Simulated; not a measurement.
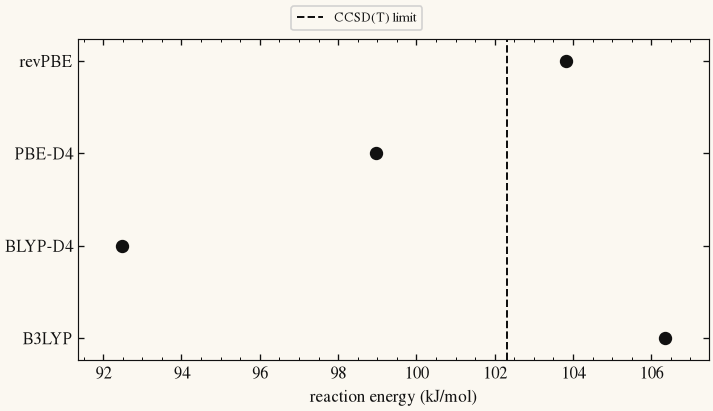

Electronic reaction energy of InHBr₂ ([Br][InH][Br]) + CH₄O (CO) → CH₄BrInO (C[O][InH][Br]) + HBr (Br) (SMILES in brackets) at several levels (functionals in def2-TZVPP unless a basis is named), isolated molecules at PBE0-D4 triple-zeta geometries, minima by their frequencies, no zero-point or thermal terms. The line is frozen-core CCSD(T) at the basis limit (MP2 extrapolated from triple and quadruple zeta, plus CCSD(T) less MP2 in a smaller set). No dispersion term is added to revPBE and B3LYP. Core potentials past Kr.

**Which level comes closest to the line (CCSD(T) limit), and which misses most?**

Closest revPBE (103.8 kJ/mol), against 102.3 kJ/mol; farthest BLYP-D4 (92.5 kJ/mol).

**What do zero-point energy and temperature add?**

Zero-point change −12.4 kJ/mol; at 298.15 K and 1 bar the CCSD(T) limit plus thermal terms gives an enthalpy of reaction of 91.9 and a free energy of 94.0 kJ/mol (harmonic PBE0-D4 modes, ideal gas).

Known limits of this run: no scalar relativity up to krypton; outer-core shells are correlated without core-valence functions, which makes the correlated values less sure; spin-orbit coupling is left out, and with In it can shift these values; one conformer of each flexible molecule.
